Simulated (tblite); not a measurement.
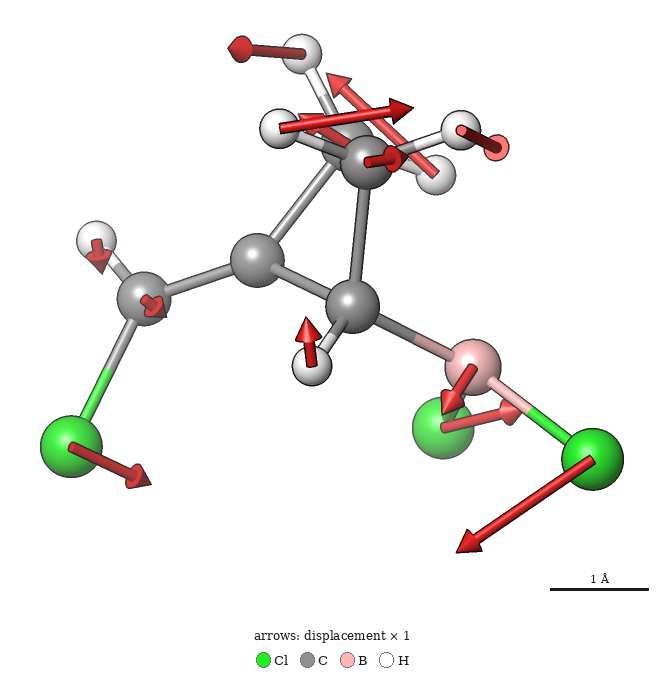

A relaxation of C$_{5}$H$_{6}$BCl$_{3}$. The starting structure is drawn; red arrows show the displacements, at their true length. The two geometries are superimposed by the best rigid fit.

The picture is a ball-and-stick view, seen at a tilt.

Computed with tblite 0.8.0, GFN2-xTB geometry optimisation, gas phase. 

Describe the change and its energy.

The largest move after the best rigid fit is that of a Cl atom, 1.74 Å. Largest moves by element: Cl 1.74 Å, H 1.56 Å, B 0.69 Å, C 0.65 Å. Among the contacts that change: B–Cl 1.850 → 1.716 Å, C–Cl 1.771 → 1.729 Å, C–C 1.522 → 1.557 Å, C–C 1.488 → 1.516 Å. Among the angles between lasting bonds that change: H–C–H 117.8° → 109.5°, C–C–B 107.4° → 115.3°, C–C–C 85.9° → 93.5°. Among other motions, torsion angles change about C–C by about 50°, C–C by about 50°, C–C by about 45°. The energy falls by 31.0 kcal/mol in 119 geometry steps. The run took 2 s on 1 thread of Arm Neoverse N1 (shared host).
